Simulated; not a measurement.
# CH₈B₂Si (SMILES BC(B)[SiH3]): what the fields show

Input file:

```
crystal:
  periodic: [false, false, false]
  atoms:
    - {symbol: B, position_ang: [-1.070625, 1.283283, -0.153777]}
    - {symbol: C, position_ang: [-0.691757, -0.174264, 0.116978]}
    - {symbol: B, position_ang: [0.135803, -0.381416, 1.401399]}
    - {symbol: Si, position_ang: [0.857269, -0.559528, -0.933468]}
    - {symbol: H, position_ang: [-2.169795, 1.570669, -0.532684]}
    - {symbol: H, position_ang: [-0.271146, 2.154766, 0.033192]}
    - {symbol: H, position_ang: [-1.443762, -0.935853, -0.093037]}
    - {symbol: H, position_ang: [-0.019714, -1.352219, 2.082437]}
    - {symbol: H, position_ang: [0.966862, 0.427240, 1.707123]}
    - {symbol: H, position_ang: [1.557048, 0.669099, -1.370638]}
    - {symbol: H, position_ang: [0.420385, -1.370696, -2.095110]}
    - {symbol: H, position_ang: [1.806432, -1.386181, -0.128314]}
basis:
  gaussian: {orbitals: def2-TZVPP}
hamiltonian: {xc: pbe0, dispersion: d4}
output: {orbitals: {seedname: orbitals}}
```

Run with:

```sh
dft run in.yaml --threads 2 --pin off --events-out ev --progress --plain --max-ram 4352MiB
```

Geometry: PBE0-D4/def2-TZVP.

Computed with RKS PBE0-D4/def2-TZVPP.

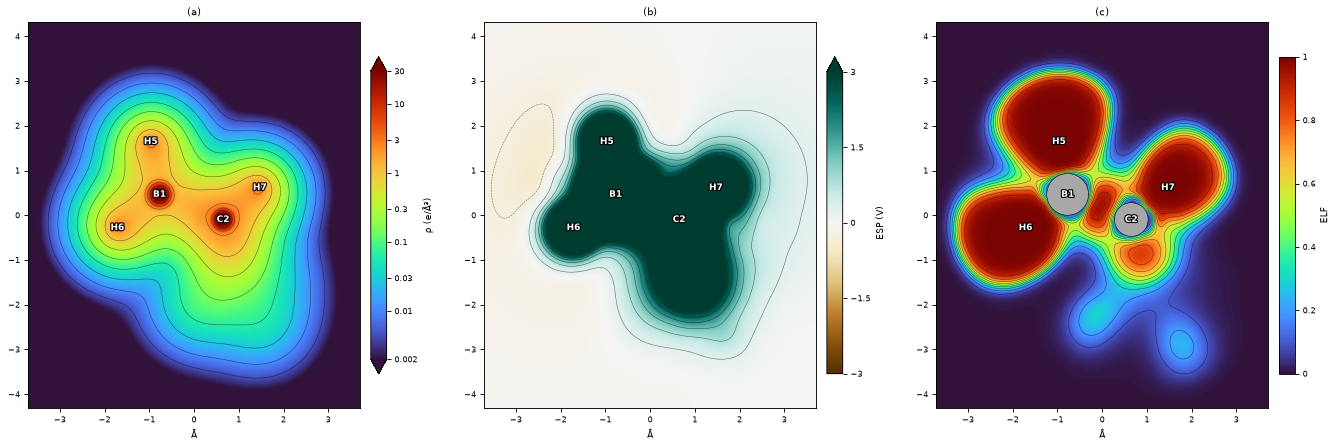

Figure 1. (a) total electron density; (b) molecular electrostatic potential; (c) ELF on the plane of atoms C2, B1 and H5. Grey discs cover the atomic cores in the ELF map.

What do the fields say about this system?

- The plane passes through B, C and H nuclei.
- C–B (1.53 Å): ρ is about 1.5 e/Å³ halfway; the ELF peaks at about 0.95 between the atoms; localised, covalent bonding.
- C–H (1.09 Å): ρ at the midpoint is about 2 e/Å³; the ELF climbs to about 1 towards the hydrogen, as it does in any bond to H: a covalent bond by its length.
- B–H (1.20 Å): ρ at the midpoint is about 1.3 e/Å³; the ELF climbs to about 1 towards the hydrogen; an ordinary covalent bond to hydrogen.
- In this plane, outside the dense part of the molecule, the potential is most negative (−0.5 V) near H6.

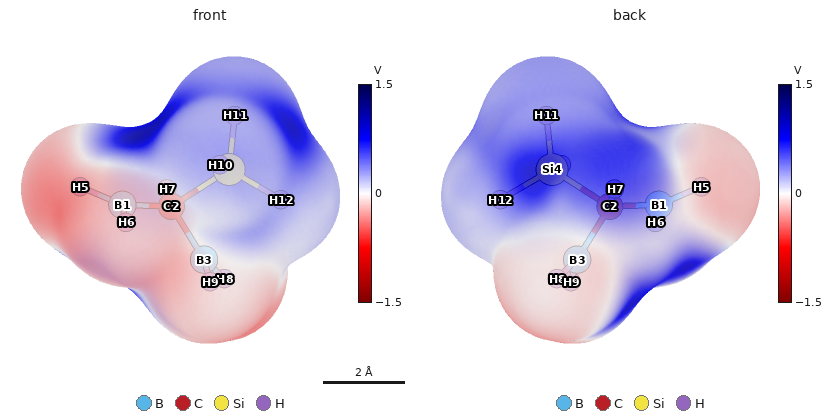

Figure 2. The electrostatic potential painted on the density surface at 0.001 e/bohr³, seen from the front and from behind; red is negative and blue positive.

Which sites attract a positive test charge, and which a negative one?

A positive charge is drawn to the negative regions and a negative charge to the positive ones. The most negative region (about −0.4 V) lies over H5, the most positive (about +1.0 V) over B1 and Si4.

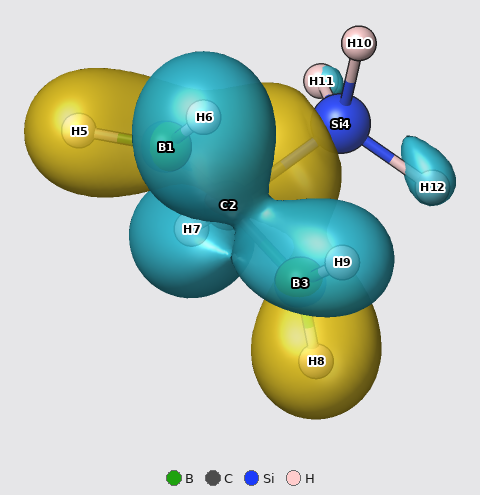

Figure 3. The HOMO−1 at ±0.1 Å⁻³ᐟ² (yellow and cyan are the two phases), seen at a tilt.

Where does this orbital lie, and at what energy?

It lies mainly on C2 (about 20 %), B1 (about 15 %), B3 (about 10 %), H6 (about 10 %), H8 (about 10 %) and Si4 (about 10 %). Its energy is −9.06 eV.

Timing: the PBE0-D4/def2-TZVPP single point behind this (12 atoms in its input) took 1.6 s of wall time on 2 threads of AMD EPYC 9R45. The host was shared with other jobs. The program was a development build.
